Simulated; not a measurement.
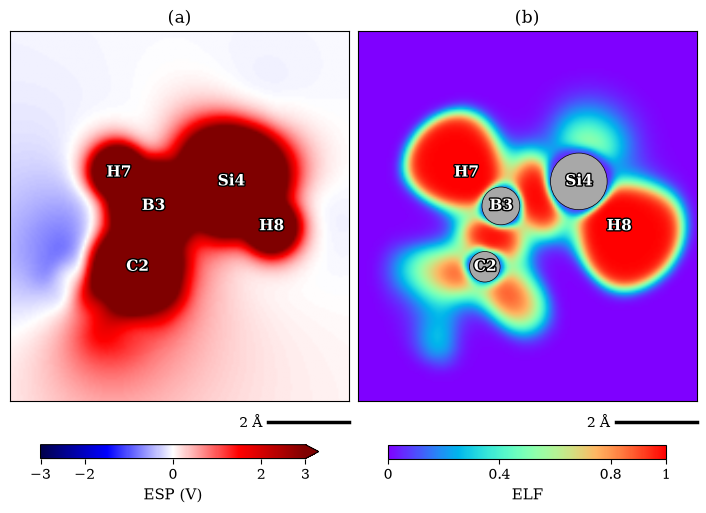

The picture shows: CH₆BNSi (SMILES N=CB[SiH3]). (a) molecular electrostatic potential; (b) electron localisation function on the plane of atoms C2, B3 and Si4. Grey discs cover the atomic cores in the ELF map.

Geometry: PBE0-D4/def2-TZVP.

Method: RKS PBE0-D4/def2-TZVPP.

The calculation's input:

```
crystal:
  periodic: [false, false, false]
  atoms:
    - {symbol: N, position_ang: [-0.334655, 0.835753, -2.193852]}
    - {symbol: C, position_ang: [-0.680152, 0.760614, -0.967712]}
    - {symbol: B, position_ang: [0.472732, 0.566231, 0.058654]}
    - {symbol: Si, position_ang: [0.496457, -0.963626, 1.375361]}
    - {symbol: H, position_ang: [-1.144109, 0.798784, -2.816806]}
    - {symbol: H, position_ang: [-1.736168, 0.699534, -0.662608]}
    - {symbol: H, position_ang: [1.403978, 1.314613, 0.027701]}
    - {symbol: H, position_ang: [-0.741569, -1.790572, 1.368275]}
    - {symbol: H, position_ang: [1.654932, -1.846608, 1.061019]}
    - {symbol: H, position_ang: [0.691757, -0.426022, 2.752868]}
basis:
  gaussian: {orbitals: def2-TZVPP}
hamiltonian: {xc: pbe0, dispersion: d4}
output: {orbitals: {seedname: orbitals}}
```

Launched as:

```sh
dft run in.yaml --threads 2 --pin off --events-out ev --progress --plain --max-ram 4352MiB
```

> What does the map show?

The plane passes through C, B, Si and H nuclei. C–B (1.56 Å): the ELF peaks at about 1 between the atoms: a covalent bond. Si–B (2.02 Å): the ELF peaks at about 1 between the atoms (a shared electron pair). B–H (1.20 Å): the ELF climbs to about 1 towards the hydrogen, as it does in any bond to H (a covalent bond by its length). Si–H (1.49 Å): the ELF climbs to about 1 towards the hydrogen. Outside the dense part of the molecule the potential is most negative (−0.8 V) near N1, which lies off the plane.

Cost: the PBE0-D4/def2-TZVPP single point behind this (10 atoms in its input) took 5.5 s of wall time on 2 threads of Arm Neoverse N1. The host was shared, so the time is rough. The program was a development build.
